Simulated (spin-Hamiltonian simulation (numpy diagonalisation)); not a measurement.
# Zero-field µSR signal of a muon near ¹⁹F

Without an applied field, a muon's spin precesses in the fields of nearby nuclear moments. The curve is computed for a muon at rest with two ¹⁹F nuclei 1.23 Å away that it sees at an angle of 127°, averaged over a powder.

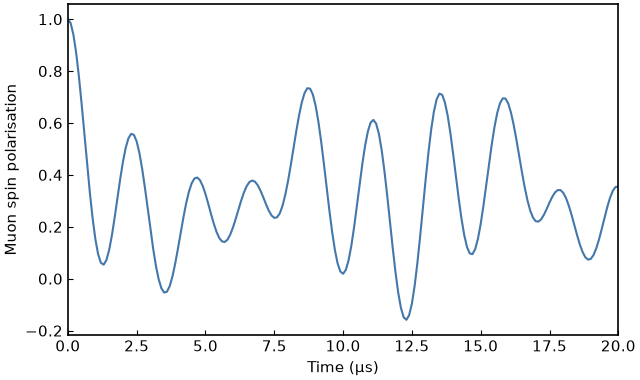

The polarisation first falls to 0.05 at 1.3 µs. The beat pattern contains several frequencies, the strongest near 0.45 and 0.36 MHz. They scale with the dipolar frequency (μ₀/4π) h γ_μ γ_n / r³, 0.195 MHz for the ¹⁹F nuclei, and so with 1/r³: the signal measures the distance to them. For this arrangement of nuclei a share of 0.33 doesn't oscillate.
